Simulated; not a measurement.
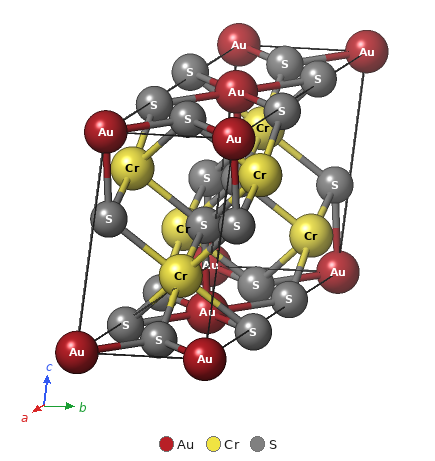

Structure drawing (ball-and-stick), viewed slightly off an axis. The conventional unit cell is drawn as a box. Cell: a = 12.84 Å, b = 3.50 Å, c = 6.09 Å, α = 90.00°, β = 117.25°, γ = 90.00°.

The picture shows a generated cell, made by putting these elements into a known structure type (the compound may or may not exist in this form); the geometry isn't optimised. It went into a calculation with the program.

**Describe the crystal.**

This is Cr2AuS4. It belongs to space group C2/m (No. 12) and has a base-centred monoclinic lattice. Counting shared atoms by their share gives 4 Cr, 2 Au, 8 S, or 14 atoms. Au is linked to six S in an octahedral arrangement at about 2.4 to 2.5 Å. Cr is linked to six S in an octahedral arrangement at about 2.5 Å. S takes two kinds of site: 4i with three Cr and two Au (about 2.5 Å to Cr, 2.5 Å to Au); 4i with three Cr and one Au (about 2.5 Å to Cr, 2.4 Å to Au). Not all metal-metal contacts are counted. The bonds build a three-dimensional framework.

Electronic-structure method: DFT, PAW plane waves, r2SCAN+U. Parameters: plane waves to 500 eV, k-points about 0.38 Å⁻¹ apart, Fermi-Dirac smearing of 0.062 eV, U_eff = 4.40 eV on Cr d, collinear spins.

**Which atoms carry magnetic moments in this run, and how do they order?**

The state reached is ferromagnetic. Sizes: Cr 3.3 μB; net moment 6.3 μB in the run's cell of 7 atoms.

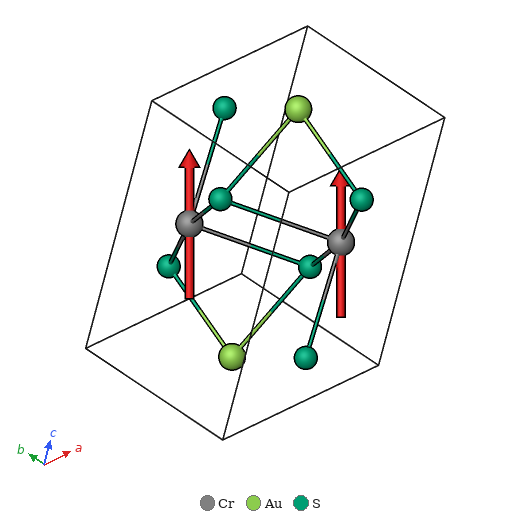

Site moments above 0.25 μB as arrows, small induced ones on non-metal atoms left out (red along the largest or up, blue against, purple across). The run's cell of 7 atoms is drawn, so axes and origin can differ from the first picture.

**How large a gap does the method give, if there is one?**

A metal: bands cross the Fermi level.

**What net charge does each kind of atom have (Bader)?**

Cr +1.35 e; Au +0.45 e; S -0.79 e.

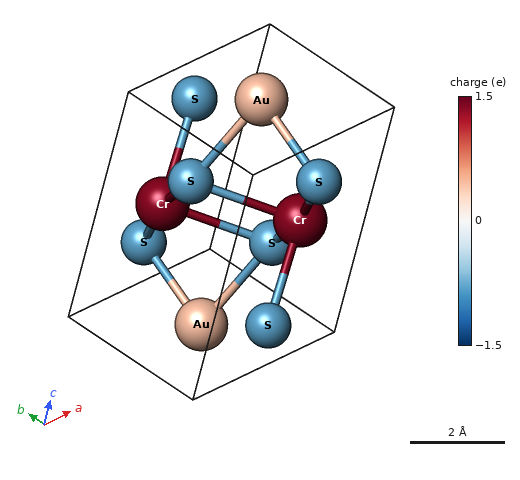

The atoms coloured by those charges. The run's cell of 7 atoms is drawn, so axes and origin can differ from the first picture.

**Do the forces and the stress vanish for this geometry?**

No. The largest force is 2.06 eV/Å, on S. The pressure is 8.5 GPa, so the cell would expand.

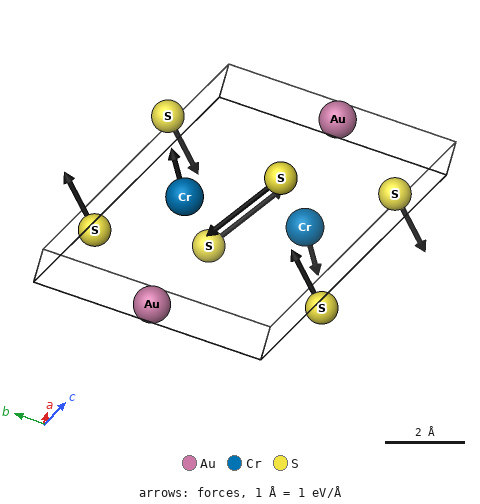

The forces as arrows. The run's cell of 7 atoms is drawn, so axes and origin can differ from the first picture.

Cost: the run behind this (7 atoms in its input) took 2 min of wall time on one thread (processor not recorded). The program was a development build.
